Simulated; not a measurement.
# Transmission over the surface Brillouin zone: Σ3(111) grain boundary in fcc Al, shift (0, 0.5)

Electrons pass Σ3(111) grain boundary in fcc Al, shift (0, 0.5) along the stacking direction (PBE). Each point is one wave vector in the plane, which is kept on the way through; one spin is counted, at the Fermi level. The mesh has 26 × 26 points.

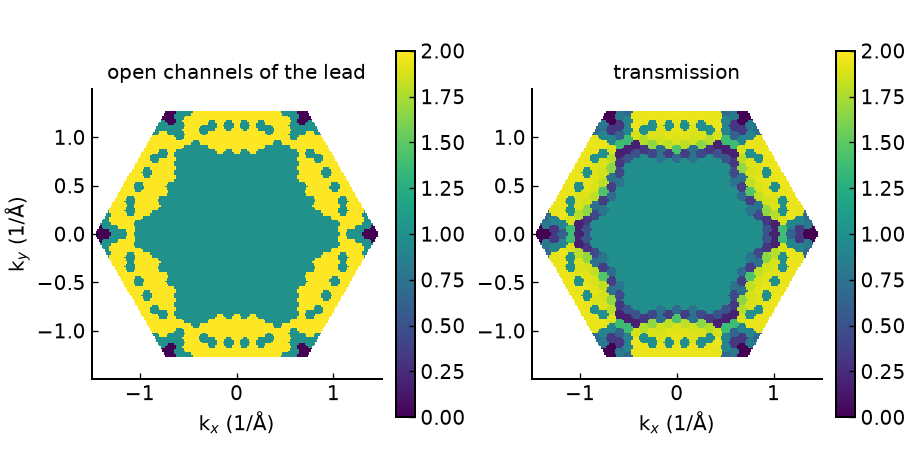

Averaged over the zone the lead offers 1.36 channels a cell and 1.2 pass, 85 %.

Values given without a source come from calculations.

Run time: 53 s on 4 threads of Arm Neoverse V1, shared host (SCF and transmission, PBE, Al, 19 atoms, k-mesh 10×10×1, cutoff 420 eV).
